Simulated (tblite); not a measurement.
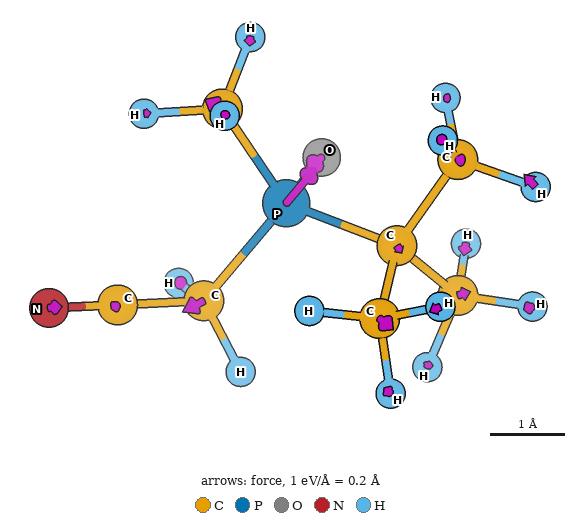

Starting geometry of C$_{7}$H$_{14}$NOP with the computed forces as purple arrows. The picture is a ball-and-stick view, seen at a tilt.

Computed with GFN2-xTB geometry optimisation, gas phase in tblite. 

Question: Is this structure relaxed? If not, where do the atoms go?

Answer: It isn't relaxed: the largest force vector, on the P atom, is 4.98 eV/Å. The final displacements have little in common with the starting forces (cosine between the two patterns 0.14). The atom that moves furthest after the best rigid fit is the N atom (1.60 Å). By element the largest moves are N 1.60 Å, H 1.36 Å, C 0.88 Å, O 0.48 Å, P 0.29 Å. Some distances before and after: C–P 1.803 → 1.865 Å, O–P 1.523 → 1.467 Å, C–P 1.786 → 1.833 Å, C–H 1.134 → 1.096 Å. Bond angles that change, for instance: C–P–O 105.0° → 113.4°, C–P–C 110.8° → 103.0°, C–P–O 106.3° → 113.6°. Among other motions, groups turn about C–C by about 40°, C–P by about 40°, C–P by about 35°. Over 198 geometry steps the energy falls by 90.6 kJ/mol.

Cost: the GFN2-xTB geometry optimisation behind this (24 atoms in its input) needed 1.6 s of wall time on one thread of Arm Neoverse V2, with a peak memory of 0.18 GiB. The host was shared with other jobs.
